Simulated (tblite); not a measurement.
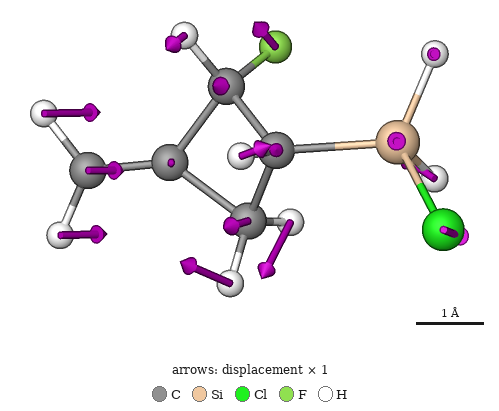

A relaxation of C5H8ClFSi. The starting structure is drawn; purple arrows show the displacements, at their true length. The two geometries are superimposed by the best rigid fit.

Style: ball-and-stick. Shown at a tilt.

These are results of GFN2-xTB geometry optimisation, gas phase in tblite 0.8.0, not measurements. 

Q: Describe the change and its energy.

A: An H atom moves most after the best rigid fit: 1.39 Å. By element the largest moves are H 1.39 Å, Cl 1.12 Å, C 0.81 Å, F 0.79 Å, Si 0.46 Å. Among the contacts that change: Cl–Si 2.115 → 2.020 Å, C–Si 1.833 → 1.904 Å, C–C 1.512 → 1.548 Å, H–Si 1.490 → 1.459 Å. Among the angles between lasting bonds that change: H–C–H 119.0° → 108.4°, C–C–H 107.0° → 115.4°, C–Si–H 116.8° → 109.9°. Among other motions, torsion angles change about C–C by about 45°, C–C by about 40°, C–C by about 40°. After 105 geometry steps the energy has fallen by 16.2 kcal/mol. The run took 0.75 s on 1 thread of Arm Neoverse V2 (shared host).
